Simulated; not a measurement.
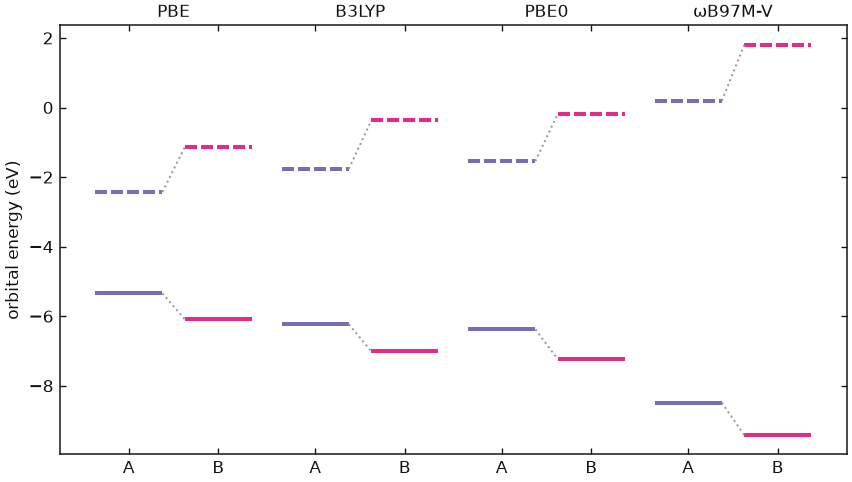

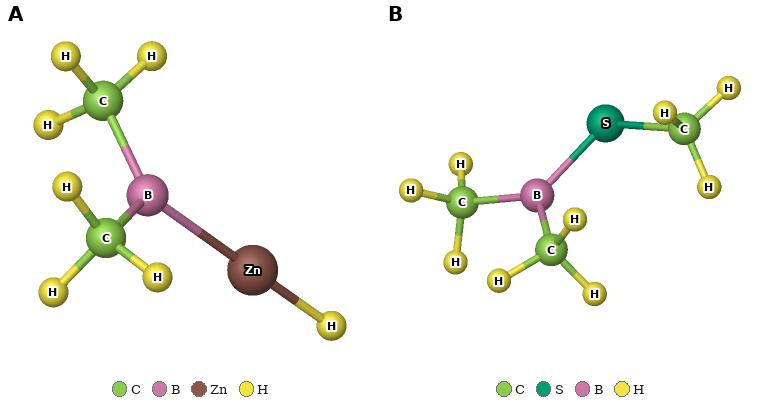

One change: A, C₂H₇BZn (SMILES C[B](C)[ZnH]), becomes B, C₃H₉BS (SMILES CSB(C)C). ZnH on B is replaced by CH₃S (bound through S). HOMO (solid) and LUMO (dashed) computed in def2-TZVPP at PBE0-D4/def2-TZVP geometries, both minima by their frequencies, gas phase. Empty levels above zero depend strongly on the basis.

### What does the change do to HOMO and LUMO?

PBE: the HOMO falls by 0.75 eV, the LUMO rises by 1.30 eV, and the separation goes from 2.91 to 4.95 eV. B3LYP: the HOMO falls by 0.77 eV, the LUMO rises by 1.39 eV, and the separation goes from 4.47 to 6.63 eV. PBE0: the HOMO falls by 0.85 eV, the LUMO rises by 1.36 eV, and the separation goes from 4.84 to 7.05 eV. ωB97M-V: the HOMO falls by 0.93 eV, the LUMO rises by 1.61 eV, and the separation goes from 8.68 to 11.22 eV.

### Do the functionals agree on the effect?

They agree on the direction for both levels; the HOMO shift lies between −0.93 and −0.75 eV and the LUMO shift between 1.30 and 1.61 eV, while the separations themselves differ by up to 6.3 eV between functionals.

Note: one conformer of each flexible molecule.
